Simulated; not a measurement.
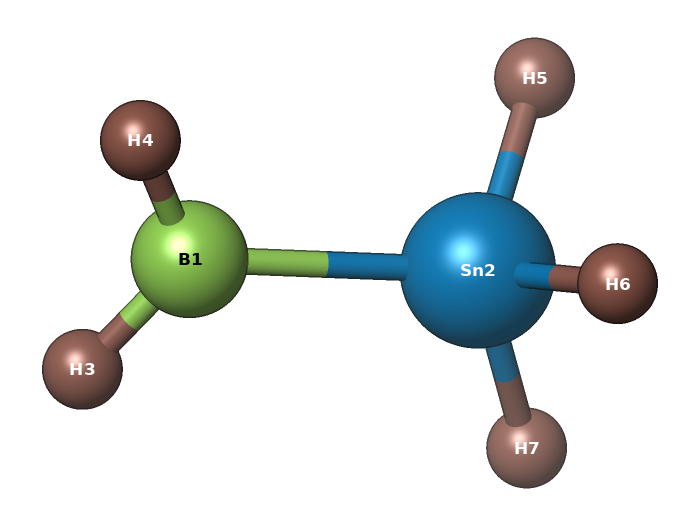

Atoms carry their numbers in the input. The computed structure is the end point of a PBE0-D4/def2-TZVP optimisation. No frequency run is at hand to confirm it as a minimum.

Give these bond angles: Sn2–B1–H3, Sn2–B1–H4, H3–B1–H4, B1–Sn2–H5, B1–Sn2–H7, H5–Sn2–H6, H5–Sn2–H7.

| angle | degrees |
| --- | --- |
| Sn2–B1–H3 | 121.8 |
| Sn2–B1–H4 | 119.7 |
| H3–B1–H4 | 118.4 |
| B1–Sn2–H5 | 110.4 |
| B1–Sn2–H7 | 114.0 |
| H5–Sn2–H6 | 106.7 |
| H5–Sn2–H7 | 107.5 |

The PBE0-D4/def2-TZVP relaxation behind this (7 atoms in its input) took 9.5 s (wall time) on 2 threads of Arm Neoverse V1. The host was shared, and the program was a development build.
